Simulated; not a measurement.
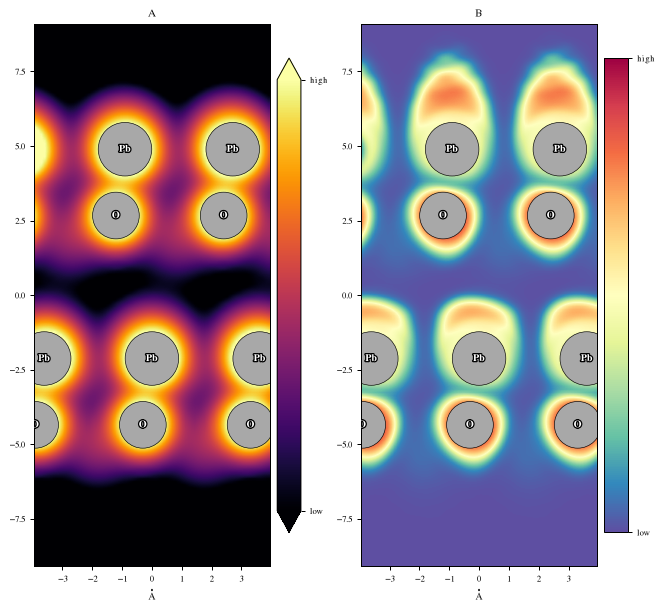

PbO (slab): 2 fields on the (010) plane of the calculation cell, a cut from vacuum to vacuum, with unlabelled colour scales. Grey discs cover the atomic cores.

All numbers below come from DFT PBE+D3(BJ), scalar-relativistic, plane waves, PAW.

```cif
data_structure
_symmetry_space_group_name_H-M 'P 1'
_symmetry_Int_Tables_number 1
_cell_length_a 3.6130
_cell_length_b 3.5413
_cell_length_c 23.0368
_cell_angle_alpha 90.000
_cell_angle_beta 90.000
_cell_angle_gamma 90.000
_cell_volume 294.74
loop_
_atom_site_label
_atom_site_type_symbol
_atom_site_fract_x
_atom_site_fract_y
_atom_site_fract_z
_atom_site_occupancy
Pb1 Pb 0.07217 0.25000 0.31551 1
Pb2 Pb 0.57217 0.75000 0.19534 1
O1 O 0.48783 0.75000 0.29185 1
O2 O 0.98783 0.25000 0.21900 1
Pb3 Pb 0.82217 0.25000 0.62017 1
Pb4 Pb 0.32217 0.75000 0.50000 1
O3 O 0.23783 0.75000 0.59651 1
O4 O 0.73783 0.25000 0.52366 1
```

### Which field does each panel show? The fields are: electron localisation function and valence pseudo-density.

Panel A: valence pseudo-density. Panel B: electron localisation function. From the grid: Pb–O (2.24 Å): ρ at the midpoint is about 0.54 e/Å³; the ELF peaks at about 0.80 in the valence shell of O, 0.6 Å from its nucleus, and drops to about 0.20 between the two atoms.

Timing: the PBE+D3(BJ) single point behind this (8 atoms in its input) took 35 s of wall time on one thread of Arm Neoverse V1, with a peak memory of 0.51 GiB. Launch command: `dft run input.yaml --threads 1 --pin off --max-ram 3072MiB --backend cpu --events-out ev --progress --plain --runs-dir out`. The host was shared with other jobs. The program was a development build.
